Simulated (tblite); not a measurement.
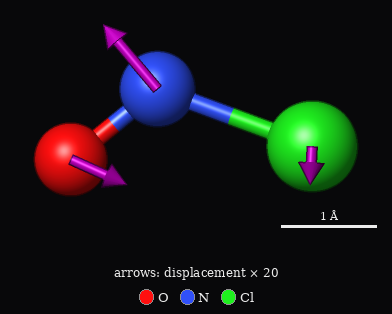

A relaxation of NOCl. The starting structure is drawn; purple arrows show the displacements, 20 times their true length. The two geometries are superimposed by the best rigid fit.

The picture is a ball-and-stick view, seen face on.

Level of theory: GFN2-xTB geometry optimisation, gas phase (tblite 0.8.0). 

**Atoms of which element are displaced furthest, and by how much?**

Nitrogen: up to 0.045 Å, against 0.033 Å for oxygen.

**What did the optimiser do to the structure, and how much energy did it gain?**

The largest move after the best rigid fit is that of the N atom, 0.045 Å. By element the largest moves are N 0.045 Å, O 0.033 Å, Cl 0.021 Å. Among the contacts that change: Cl–N 1.747 → 1.793 Å, N–O 1.177 → 1.163 Å. Bond angles that change, for instance: O–N–Cl 120.6° → 115.6°. The energy falls by 1.00 kcal/mol in 5 geometry steps.

Cost: the GFN2-xTB geometry optimisation behind this (3 atoms in its input) needed 0.01 s on one thread of Arm Neoverse V2, with a peak memory of 0.18 GiB. The host was shared, so the time is rough.
